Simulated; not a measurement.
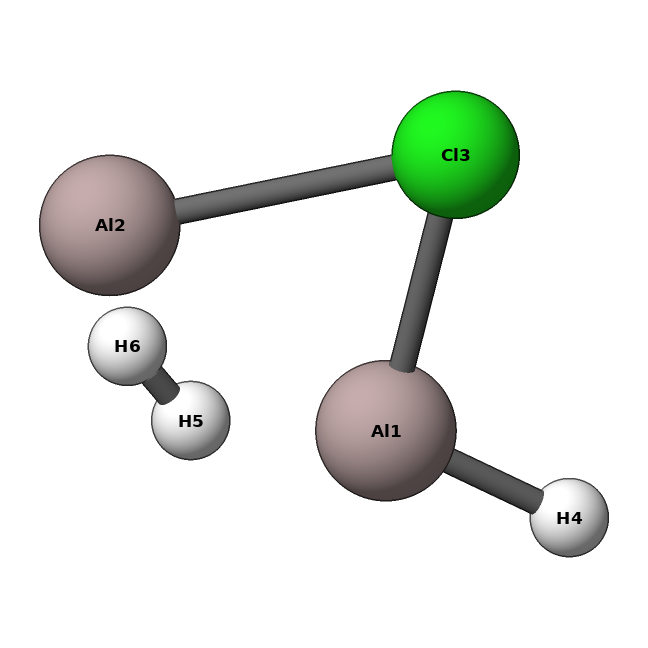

The questions are on Mulliken charges. The geometry was computed by an optimisation with PBE-D4/def2-SVP. No frequency run is at hand to confirm it as a minimum. Level of theory: RKS PBE-D4/def2-SVP.

> Which atom carries the highest charge (most positive or least negative)?

Al2 (0.19 e).

> And the lowest?

Cl3 (−0.30 e).

List the Mulliken charges.

```
atom  value (e)
 Al1       0.16
 Al2       0.19
 Cl3      −0.30
  H4      −0.09
  H5       0.01
  H6       0.03
```

Mulliken values depend strongly on the basis set and can even reverse the polarity of a bond.

Timing: the run behind this (6 atoms in its input) took 45 s of wall time on 2 threads of Intel Xeon Platinum 8259CL. The host was shared, so the time is rough. The program was a development build.
